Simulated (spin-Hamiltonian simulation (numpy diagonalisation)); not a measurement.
# Energy levels of Mn²⁺ in a magnetic field

Levels of a spin Hamiltonian for Mn²⁺ with the field along x. Spin S = 5/2; g = 2.0070; D = 1700 MHz.

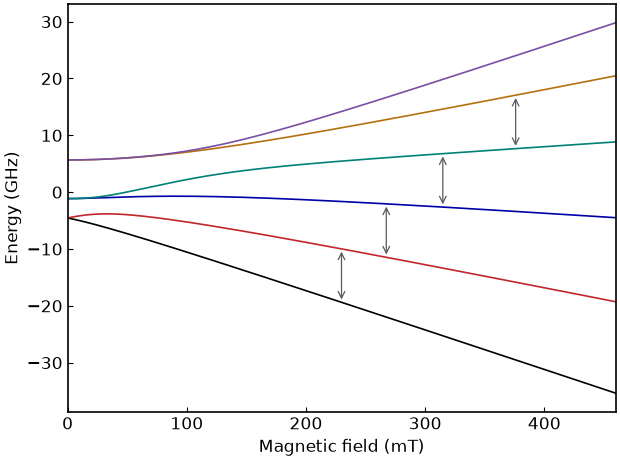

The diagram has 6 levels: 2S + 1 = 6 for the electron spin; the nucleus is left out. At zero field they fall into three groups between 0 and 10200 MHz above the lowest. The splitting is the zero-field splitting of the electron spin. Arrows mark the allowed transitions at 9.4 GHz: 229.8 mT, 267.4 mT, 314.8 mT and 375.9 mT. Levels 2 and 3, counted from below, come closest at 27.0 mT, where 2840 MHz still part them. Levels 4 and 5, counted from below, come closest at 132 mT, where 4600 MHz still part them.

Values given without a source come from calculations.
